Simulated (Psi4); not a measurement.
# C7H14 (methylcyclohexane) at revPBE/def2-TZVP (density fitting)

What is the vertical ionisation energy of C7H14 (methylcyclohexane) at revPBE/def2-TZVP (density fitting)? 

The calculation is run with Psi4 1.11.

### Step 1. The structure to begin with

C7H14 has 21 atoms, charge 0, and is taken as a singlet. As SMILES, `CC1CCCCC1`. The coordinates come from a PBE0-D4/def2-TZVP relaxation. This is one conformer, not always the lowest.

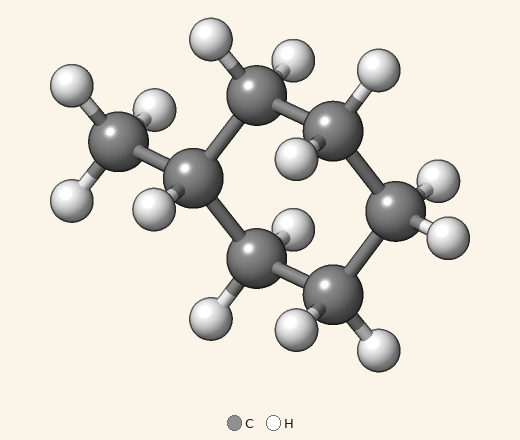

Viewed from a chosen angle; carbon grey, hydrogen white.

### Step 2. The energy at revPBE/def2-TZVP (density fitting)

The input, job.dat:

```
memory 2200 MB

molecule m {
  0 1
  C
  C 1 1.518427
  C 2 1.52516 1 111.54401
  C 3 1.521971 2 112.19053 1 179.10106
  C 4 1.522125 3 111.33313 2 -55.35365
  C 5 1.522124 4 111.1462 3 54.84695
  C 6 1.521961 5 111.33336 4 -54.84719
  H 1 1.093356 2 111.40342 3 57.8696
  H 1 1.094743 8 107.64488 2 121.48148
  H 1 1.09335 8 107.91948 9 115.92355
  H 2 1.099922 1 108.28285 10 60.28461
  H 3 1.098696 4 109.30642 5 65.12808
  H 3 1.095171 12 106.37862 2 118.14221
  H 4 1.09742 3 109.15294 13 -57.6585
  H 4 1.094203 14 106.45036 5 119.14091
  H 5 1.097492 6 109.12522 7 65.54646
  H 5 1.094173 16 106.53301 4 119.18653
  H 6 1.097424 7 109.15308 2 -65.18518
  H 6 1.094209 18 106.45037 5 -119.14035
  H 7 1.098691 6 109.30683 19 57.74129
  H 7 1.095173 20 106.3782 2 -118.14111
  units angstrom
  symmetry c1
}

set basis def2-TZVP
set puream true
set e_convergence 1e-09
set d_convergence 1e-08
set scf_type df
set dft_radial_points 99
set dft_spherical_points 590

E, wfn = energy("revpbe", return_wfn=True)
oeprop(wfn, "WIBERG_LOWDIN_INDICES", "MAYER_INDICES", "MULLIKEN_CHARGES", title="REVPBE")
```

Started as:

```sh
$ psi4 -i job.dat -o job.out -n 1
```

job.out:

```text
Psi4 1.11 release

   => Loading Basis Set <=

    Name: DEF2-TZVP
    Role: ORBITAL
    Keyword: BASIS

         ---------------------------------------------------------
                                   SCF
                              RKS Reference
                        1 Threads,   2098 MiB Core
         ---------------------------------------------------------

  ==> Geometry <==

    Molecular point group: c1
    Full point group: C1

    Geometry (in Angstrom), charge = 0, multiplicity = 1:

       Center              X                  Y                   Z               Mass
    ------------   -----------------  -----------------  -----------------  -----------------
         C           -0.515927233374     0.276109620062    -2.415480650517    12.000000000000
         C           -0.515927233374     0.276109620062    -0.897053650517    12.000000000000
         C           -0.515927233374    -1.142496261327    -0.336990815749    12.000000000000
[... 17 lines of this table left out ...]
         H            0.636640616824     2.091587967943    -0.712074645009     1.007825032230

  Running in c1 symmetry.

  Rotational constants: A =      0.14189  B =      0.07371  C =      0.05357 [cm^-1]
  Rotational constants: A =   4253.65366  B =   2209.88484  C =   1606.07928 [MHz]
  Nuclear repulsion =  330.166102944367594

  Charge       = 0
  Multiplicity = 1
  Electrons    = 56
  Nalpha       = 28
  Nbeta        = 28

  ==> Algorithm <==

  SCF Algorithm Type is DF.
  DIIS enabled.
  MOM disabled.
  Fractional occupation disabled.
  Guess Type is SAD.
  Energy threshold   = 1.00e-09
  Density threshold  = 1.00e-08
  Integral threshold = 1.00e-12

  ==> Primary Basis <==

  Basis Set: DEF2-TZVP
    Blend: DEF2-TZVP
    Number of shells: 133
    Number of basis functions: 301
    Number of Cartesian functions: 336
    Spherical Harmonics?: true
    Max angular momentum: 3

  ==> DFT Potential <==

   => LibXC <=

    Version 7.1.2

   => Composite Functional: REVPBE <=

    revPBE GGA Exchange-Correlation Functional

    Deriv               =              1
    GGA                 =           TRUE
    Meta                =          FALSE

    Exchange Hybrid     =          FALSE
    MP2 Hybrid          =          FALSE

   => Exchange Functionals <=

    1.0000   XC_GGA_X_PBE_R

   => Correlation Functionals <=

    1.0000     XC_GGA_C_PBE

   => LibXC Density Thresholds  <==

    XC_GGA_C_PBE:  1.00E-12
    XC_GGA_X_PBE_R:  1.00E-15

   => Molecular Quadrature <=

    Radial Scheme          =       TREUTLER
    Pruning Scheme         =           NONE
    Nuclear Scheme         =       TREUTLER

    Blocking Scheme        =         OCTREE
    BS radius alpha        =              1
    Pruning alpha          =              1
    Radial Points          =             99
    Spherical Points       =            590
    Total Points           =        1124503
    Total Blocks           =           7522
    Max Points             =            256
    Max Functions          =            292
    Weights Tolerance      =       1.00E-15

   => Loading Basis Set <=

    Name: (DEF2-TZVP AUX)
    Role: JKFIT
    Keyword: DF_BASIS_SCF

  ==> Integral Setup <==

  DFHelper Memory: AOs need 0.531 GiB; user supplied 0.531 GiB.
  SCF_SUBTYPE=INCORE selected. In-core MEM_DF algorithm will be used.
  Using in-core AOs.

  ==> MemDFJK: Density-Fitted J/K Matrices <==

    J tasked:                   Yes
    K tasked:                    No
    wK tasked:                   No
    Memory [MiB]:               544
    Algorithm:                 Core
    Schwarz Cutoff:           1E-12
    Mask sparsity (%):       3.1633
    Fitting Condition:        1E-10

   => Auxiliary Basis Set <=

  Basis Set: (DEF2-TZVP AUX)
    Blend: DEF2-UNIVERSAL-JKFIT
    Number of shells: 259
    Number of basis functions: 777
    Number of Cartesian functions: 903
    Spherical Harmonics?: true
    Max angular momentum: 4

  Cached 12.5% of DFT collocation blocks in 0.915 [GiB].

  Minimum eigenvalue in the overlap matrix is 1.0269003264E-04.
  Reciprocal condition number of the overlap matrix is 8.9524446345E-06.
    Using symmetric orthogonalization.

  ==> Pre-Iterations <==

  SCF Guess: Superposition of Atomic Densities via on-the-fly atomic UHF (no occupation information).

   -------------------------
    Irrep   Nso     Nmo
   -------------------------
     A        301     301
   -------------------------
    Total     301     301
   -------------------------

  ==> Iterations <==

                           Total Energy        Delta E     RMS |[F,P]|

   @DF-RKS iter SAD:  -274.65407010937929   -2.74654e+02   0.00000e+00
   @DF-RKS iter   1:  -273.98521825940935    6.68852e-01   5.00980e-03 DIIS/ADIIS
   @DF-RKS iter   2:  -269.84896717449078    4.13625e+00   1.02304e-02 DIIS/ADIIS
   @DF-RKS iter   3:  -275.14300582345049   -5.29404e+00   1.05931e-03 DIIS/ADIIS
   @DF-RKS iter   4:  -275.16070510936459   -1.76993e-02   8.37461e-04 DIIS/ADIIS
   @DF-RKS iter   5:  -275.19005003677267   -2.93449e-02   1.33170e-04 DIIS/ADIIS
   @DF-RKS iter   6:  -275.19079234822749   -7.42311e-04   2.90543e-05 DIIS
   @DF-RKS iter   7:  -275.19082839701110   -3.60488e-05   1.15572e-05 DIIS
   @DF-RKS iter   8:  -275.19083387526507   -5.47825e-06   3.02089e-06 DIIS
   @DF-RKS iter   9:  -275.19083424411656   -3.68851e-07   6.77443e-07 DIIS
   @DF-RKS iter  10:  -275.19083426519882   -2.10823e-08   2.00256e-07 DIIS
   @DF-RKS iter  11:  -275.19083426713513   -1.93631e-09   4.71705e-08 DIIS
   @DF-RKS iter  12:  -275.19083426721079   -7.56586e-11   2.43679e-08 DIIS
   @DF-RKS iter  13:  -275.19083426723637   -2.55795e-11   2.12501e-09 DIIS
  Energy and wave function converged.

  ==> Post-Iterations <==

   Electrons on quadrature grid:
      Ntotal   =   56.0000003431 ; deviation = 3.431e-07

    Orbital Energies [Eh]
    ---------------------

    Doubly Occupied:

       1A     -9.886839     2A     -9.879691     3A     -9.879660
       4A     -9.879486     5A     -9.878381     6A     -9.878373
       7A     -9.873266     8A     -0.760814     9A     -0.691879
[... 5 lines of this table left out ...]
      25A     -0.284358    26A     -0.269457    27A     -0.255548
      28A     -0.251534

    Virtual:

      29A      0.018457    30A      0.034904    31A      0.037848
      32A      0.048795    33A      0.075476    34A      0.086118
      35A      0.088076    36A      0.089370    37A      0.095839
[... 87 lines of this table left out ...]
     299A     22.265998   300A     22.350591   301A     22.446953

    Final Occupation by Irrep:
              A
    DOCC [    28 ]
    NA   [    28 ]
    NB   [    28 ]

  @DF-RKS Final Energy:  -275.19083426723637

   => Energetics <=

    Nuclear Repulsion Energy =            330.1661029443675943
    One-Electron Energy =               -1023.3985735202252272
    Two-Electron Energy =                 461.3240810508134473
    DFT Exchange-Correlation Energy =     -43.2824447421921974
    Empirical Dispersion Energy =           0.0000000000000000
    VV10 Nonlocal Energy =                  0.0000000000000000
    Total Energy =                       -275.1908342672363688

Computation Completed

Properties will be evaluated at   0.000000,   0.000000,   0.000000 [a0]

Properties computed using the SCF density matrix

 Multipole Moments:

 ------------------------------------------------------------------------------------
     Multipole            Electronic (a.u.)      Nuclear  (a.u.)        Total (a.u.)
 ------------------------------------------------------------------------------------

 L = 1.  Multiply by 2.5417464519 to convert [e a0] to [Debye]
 Dipole X            :         -0.0283016            0.0097266           -0.0185750
 Dipole Y            :          0.0151640           -0.0052253            0.0099387
 Dipole Z            :          1.3114515           -1.2649097            0.0465418
 Magnitude           :                                                    0.0510877

 ------------------------------------------------------------------------------------

	total time  =        244 seconds =       4.07 minutes

Properties will be evaluated at   0.000000,   0.000000,   0.000000 [a0]

Properties computed using the REVPBE density matrix

  Mulliken Charges: (a.u.)
   Center  Symbol    Alpha    Beta     Spin     Total
       1     C     3.14998  3.14998  0.00000 -0.29997
       2     C     3.00099  3.00099  0.00000 -0.00199
       3     C     3.07449  3.07449  0.00000 -0.14899
[... 17 lines of this table left out ...]
      21     H     0.46403  0.46403  0.00000  0.07194

   Total alpha = 28.00000, Total beta = 28.00000, Total charge = -0.00000

  Mayer Bond Indices:

  Irrep: 1 Size: 21 x 21

                 1                   2                   3                   4                   5

    1     0.00000000000000     0.98423330608460     0.00796858485974     0.00705680917457     0.00056941801509
    2     0.98423330608460     0.00000000000000     1.04277856282425     0.01984218060993    -0.01530063160194
    3     0.00796858485974     1.04277856282425     0.00000000000000     1.05509071454991     0.02775807771880
[... 17 lines of this table left out ...]
   21     0.00022479355451     0.00815386022228     0.00767738029427     0.00066440146375     0.00747922428023

                 6                   7                   8                   9                  10

    1     0.00705665811960     0.00796829821916     0.96923583435555     0.96699268809384     0.96923603582818
    2     0.01984250418875     1.04277365793457    -0.00158238882849     0.00629707062667    -0.00158243992097
    3    -0.01057801845207     0.02979912467523     0.00123771110698    -0.00224505588747     0.00499215536283
[... 17 lines of this table left out ...]
   21     0.00986715580306     0.93840805283190     0.00045528652505    -0.00006735702571     0.00459457694857

                11                  12                  13                  14                  15

    1    -0.00288188393166     0.00042667618926     0.00022478858480     0.00095661916800     0.00200653422432
    2     0.92777270561712     0.01372882978984     0.00815400610821     0.00431803546042     0.00674166365727
    3     0.00266064662836     0.93549117756471     0.93840864527593     0.01123150129073     0.01037385711278
[... 17 lines of this table left out ...]
   21    -0.00239290262835     0.00077359707114     0.00238430864802     0.00003787470348    -0.00004071114386

                16                  17                  18                  19                  20

    1     0.00016520134809     0.00007112404388     0.00095661975533     0.00200657525658     0.00042685727812
    2    -0.00682749726109    -0.00065106868901     0.00431823917230     0.00674216702809     0.01372795369299
    3     0.00713970827508     0.00734251309558    -0.00547124701019     0.00043294926277     0.00198653801346
[... 17 lines of this table left out ...]
   21     0.00079591602519     0.00256332221569    -0.00148621139690    -0.00120040692323    -0.00536197341778

                21

    1     0.00022479355451
    2     0.00815386022228
    3     0.00767738029427
    4     0.00066440146375
    5     0.00747922428023
    6     0.00986715580306
    7     0.93840805283190
    8     0.00045528652505
    9    -0.00006735702571
   10     0.00459457694857
   11    -0.00239290262835
   12     0.00077359707114
   13     0.00238430864802
   14     0.00003787470348
   15    -0.00004071114386
   16     0.00079591602519
   17     0.00256332221569
   18    -0.00148621139690
   19    -0.00120040692323
   20    -0.00536197341778
   21     0.00000000000000

  Atomic Valences:

 #  #
 Irrep: 1
      1:    3.924901538221569
      2:    4.083480716715789
      3:    4.074075526561685
      4:    4.066294317337243
      5:    4.092132323667528
      6:    4.066296560580524
      7:    4.074077943760540
      8:    0.977846916872095
      9:    0.988182444624684
     10:    0.977847145183172
     11:    0.974474979130150
     12:    0.987854774204080
     13:    0.973530053620014
     14:    0.981821177340674
     15:    0.970185887070933
     16:    0.980714246586582
     17:    0.967375432004930
     18:    0.981821153764282
     19:    0.970185545443110
     20:    0.987854994836140
     21:    0.973530188051306

  Wiberg Bond Indices using Orthogonal Lowdin Orbitals:

  Irrep: 1 Size: 21 x 21

                 1                   2                   3                   4                   5

    1     0.00000000000000     1.23247424282620     0.15219157378124     0.01445063425489     0.00207908441982
    2     1.23247424282620     0.00000000000000     1.14826902583387     0.13960352801191     0.02463916567613
    3     0.15219157378124     1.14826902583387     0.00000000000000     1.21379806756548     0.14413945594609
[... 17 lines of this table left out ...]
   21     0.00954509223240     0.07649201813717     0.00884258536192     0.00096608004996     0.00890118702783

                 6                   7                   8                   9                  10

    1     0.01445047555518     0.15218995427420     0.89968408623685     0.89688521222006     0.89968584772937
    2     0.13960405738339     1.14825775389839     0.07960831081808     0.07913816448539     0.07960871500190
    3     0.02568829321763     0.13919892970581     0.00986142528035     0.00915650841909     0.00963351539897
[... 17 lines of this table left out ...]
   21     0.07757596153540     0.83940466206448     0.00062208962978     0.00040759688480     0.00260598899656

                11                  12                  13                  14                  15

    1     0.07345047993315     0.00956633496191     0.00954493525488     0.00090941202015     0.00140736080473
    2     0.78079742637771     0.07482642313653     0.07649254556380     0.00827708245861     0.00825939629200
    3     0.07241601952668     0.83111910992476     0.83940603382489     0.07580818721683     0.07843848886592
[... 17 lines of this table left out ...]
   21     0.00260363790381     0.00051003882577     0.00073563120430     0.00003465009347     0.00018536030448

                16                  17                  18                  19                  20

    1     0.00011068580048     0.00025728529973     0.00090941066279     0.00140739377691     0.00956627164972
    2     0.00161969239987     0.00099764143082     0.00827714876188     0.00825970383566     0.07482557982612
    3     0.00843572793440     0.00888607677920     0.00178390387267     0.00096780633317     0.00856909069518
[... 17 lines of this table left out ...]
   21     0.00052913080397     0.00070958077744     0.00261950959734     0.00223649746517     0.02829817849023

                21

    1     0.00954509223240
    2     0.07649201813717
    3     0.00884258536192
    4     0.00096608004996
    5     0.00890118702783
    6     0.07757596153540
    7     0.83940466206448
    8     0.00062208962978
    9     0.00040759688480
   10     0.00260598899656
   11     0.00260363790381
   12     0.00051003882577
   13     0.00073563120430
   14     0.00003465009347
   15     0.00018536030448
   16     0.00052913080397
   17     0.00070958077744
   18     0.00261950959734
   19     0.00223649746517
   20     0.02829817849023
   21     0.00000000000000

  Atomic Valences:

 #  #
 Irrep: 1
      1:    4.380765773694652
      2:    5.190327622155422
      3:    4.786609825484149
      4:    4.777443706528097
      5:    4.779319346963098
      6:    4.777453367024500
      7:    4.786612116234132
      8:    1.069176680712361
      9:    1.071076638446780
     10:    1.069178476301037
     11:    1.059834519960100
     12:    1.066006983441131
     13:    1.063826184949090
     14:    1.064792049851309
     15:    1.062987644738110
     16:    1.064537426518533
     17:    1.062983684228562
     18:    1.064790629265513
     19:    1.062985555808595
     20:    1.066008408223289
     21:    1.063825477386268

    Psi4 run time: 0:04:04.22
```

Run time: 4.1 min. Hardware: 1 thread of Intel Xeon at 2.60GHz (Ice Lake), shared host; peak memory 1.8 GiB.

(Part 1 of 2 ends here.)
